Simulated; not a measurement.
# Relaxation around Cu on the B site in BN

Cu on the B site in BN, a crystal with space group P6₃mc: charge state +1, in a supercell of 128 atoms whose total spin moment was set to 3 μB. The atoms were relaxed with r²SCAN.

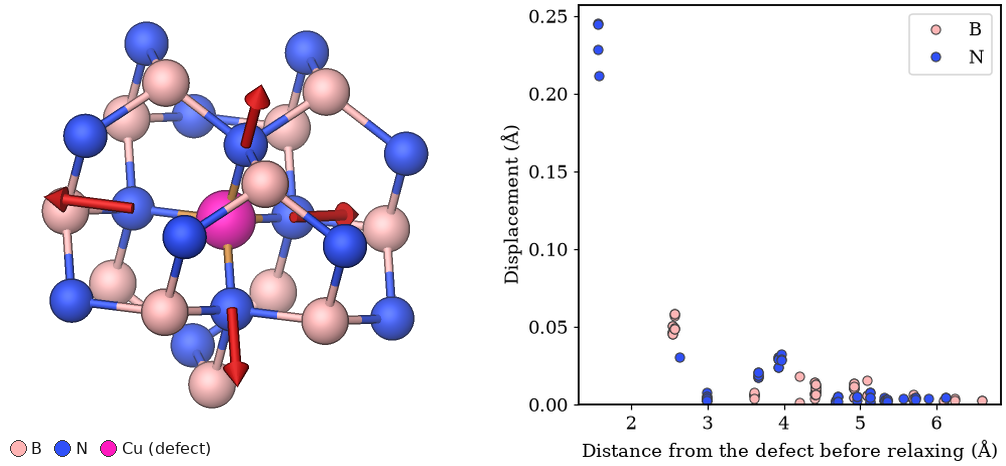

Left: the surroundings of the defect before relaxing, with arrows 6 times as long as the displacements. Right: how far each other atom moves.

The nearest neighbours of the Cu atom are four N. Their distance from it grows from 1.56 to 1.80 Å on average. The largest displacement of another atom is 0.24 Å; beyond 4.9 Å, half the shortest distance between a defect and its periodic image, no atom moves by more than 0.02 Å.

Run time: 6.8 min on 4 threads of Arm Neoverse V2, shared host (relaxation of atoms, r2SCAN, spin-polarised, CuB63N64, 128 atoms, charge +1, k-mesh 1×1×1, cutoff 500 eV).
